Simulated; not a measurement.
## Atomic calculation for Rf

- system: a free Rf atom in the configuration [Rn] 5f14 6d2 7s2 (high spin).
- method: scalar-relativistic Kohn-Sham, LDA (Slater exchange, Perdew-Wang correlation), spin-polarised, spherical densities, finite nucleus (the in-house radial solver)

Key numbers:

- outcome: converged
- total energy: −38442.6845 hartree
- kinetic energy: 48060.3025 hartree
- electron–nucleus energy: −99960.1903 hartree
- Hartree energy: 14031.8206 hartree
- exchange–correlation energy: −574.617265 hartree
- radius at density 0.001 e/bohr³: 4.96 bohr
- SCF iterations: 15
- hardware: 1 thread of Arm Neoverse N1, 40 GiB of memory available, shared host

Input:
```
Z 104
configuration [Rn] 5f14 6d2 7s2
relativity scalar-relativistic
functional lda,pw
spin polarised
nucleus finite rms 5.9532 fm
c 137.035999084
max_iterations 67
```

Energies in input and log are in hartree, lengths in bohr (the nuclear radius in fm).

The run was one of a batch that the task file lists, launched with:
```bash
python <driver script> task.json out
```

Log:
```
1s      1   1.0000       -5789.20877115
2s      1   1.0000       -1137.67587998
2p      1   3.0000        -896.94221300
3s      1   1.0000        -298.11410141
3p      1   3.0000        -233.06189756
3d      1   5.0000        -187.03266210
4s      1   1.0000         -81.19999274
4p      1   3.0000         -60.06650603
4d      1   5.0000         -42.53554450
4f      1   7.0000         -25.25801336
5s      1   1.0000         -19.24601847
5p      1   3.0000         -12.35520534
5d      1   5.0000          -6.22076016
5f      1   7.0000          -0.64410280
6s      1   1.0000          -2.84470457
6p      1   3.0000          -1.24157200
6d      1   2.0000          -0.09728757
7s      1   1.0000          -0.23227171
1s      2   1.0000       -5789.20880749
2s      2   1.0000       -1137.67498483
2p      2   3.0000        -896.94140836
3s      2   1.0000        -298.11386546
3p      2   3.0000        -233.06166138
3d      2   5.0000        -187.03216206
4s      2   1.0000         -81.19934981
4p      2   3.0000         -60.06586918
4d      2   5.0000         -42.53480584
4f      2   7.0000         -25.25736268
5s      2   1.0000         -19.24468801
5p      2   3.0000         -12.35404300
5d      2   5.0000          -6.21938510
5f      2   7.0000          -0.63792825
6s      2   1.0000          -2.83426721
6p      2   3.0000          -1.22047031
6d      2   0.0000          -0.06698604
7s      2   1.0000          -0.20270109
Etot -38442.684496773676
Ekin 48060.30247138653
Encl -99960.19031709399
Eh 14031.820613581229
Exc -574.6172646474429
err 8.262258530163065e-10
it 15
```

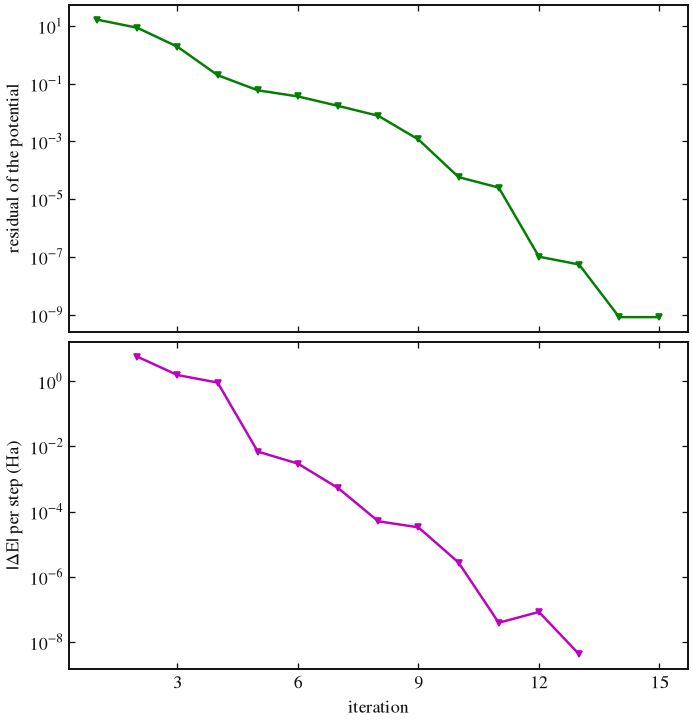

*Convergence: residual of the potential and change of the energy from step to step (the smallest changes aren't drawn) against the iteration.*

The residual falls almost steadily, with no more than small rises or pauses. It goes from 16 to 8.3×10⁻¹⁰ in 15 steps.

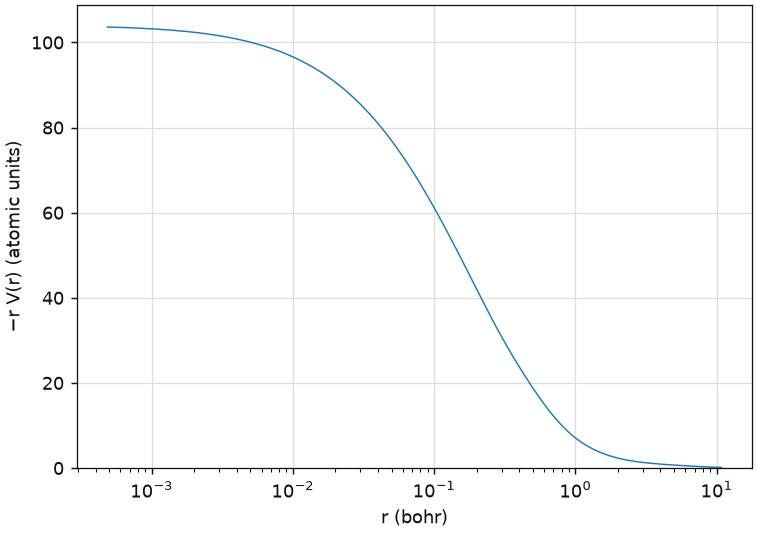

*The screened charge −r V(r) of the Kohn-Sham potential of spin up.*

Close to the nucleus it reaches 104, near the nuclear charge 104; inside the finite nucleus, left of the plot, it would fall to zero. It falls through 52, midway between the nuclear and the ionic charge, at r = 0.14 bohr, and stands at 0.14 at the end of the plot (r = 11 bohr); the net charge is 0. The exact potential would level off one unit above the net charge.

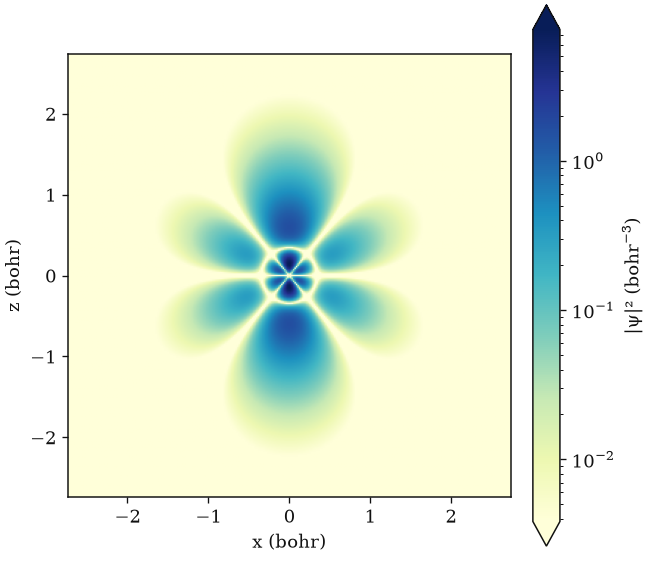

*The 5f(z³) orbital of up spin. In the xz plane through the nucleus, the colour gives |ψ|² on a logarithmic scale. The radial function comes from the spherical calculation and is multiplied by a real spherical harmonic; the overall sign is chosen so that the largest lobe of P(r) is positive; at the scalar-relativistic level it is the large component.*

It has the nodal plane xy and two cones about z and 1 radial node, at r = 0.343 bohr. The outermost maximum of P² lies at 0.742 bohr, ⟨r⟩ = 0.945 bohr, 90 % of the charge lies within 1.49 bohr, and the eigenvalue is −17.5 eV, with 7 electrons in the shell for this spin.

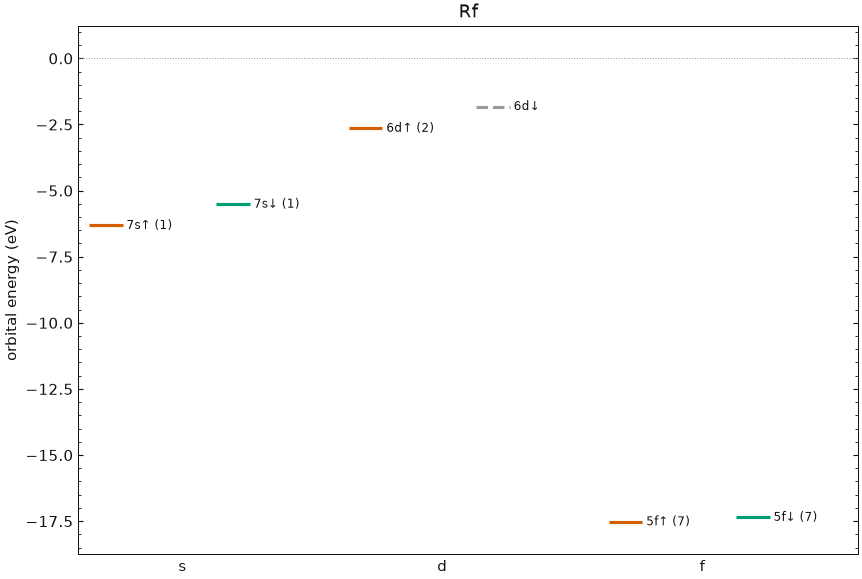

*The outer levels are drawn by angular momentum (occupations in brackets, up spins at the left of each column and down spins at the right, empty levels dashed).*

The highest occupied level is 6d up at −2.65 eV. From the top down the occupied levels run 6d up (−2.65 eV), 7s down (−5.52 eV), 7s up (−6.32 eV), 5f down (−17.4 eV), 5f up (−17.5 eV). The lowest empty level drawn is 6d down at −1.82 eV. The largest exchange splitting (down less up) among the shells drawn in both spins is that of 6d, 0.825 eV.

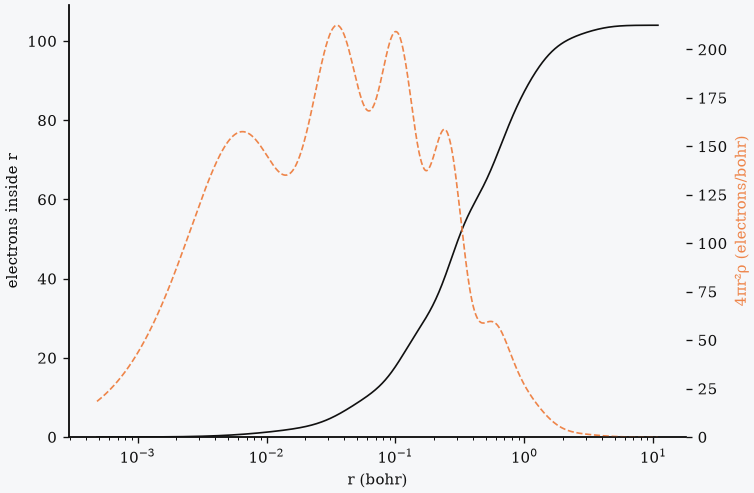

*The number of electrons inside radius r (solid) and the radial density 4πr²ρ (dashed).*

The count levels off at 104 electrons. Half of them lie within 0.324 bohr, 90 % within 1.31 bohr and 99 % within 3.68 bohr. The radial density has minima at 0.0141, 0.0623, 0.173 and 0.479 bohr, where the count stands at 1.8, 10.7, 30.3 and 63.3; these part the shells that the density resolves.

Run time: the run behind this took 0.49 s of wall time on one thread of Arm Neoverse N1. The machine was shared, so the time is rough.
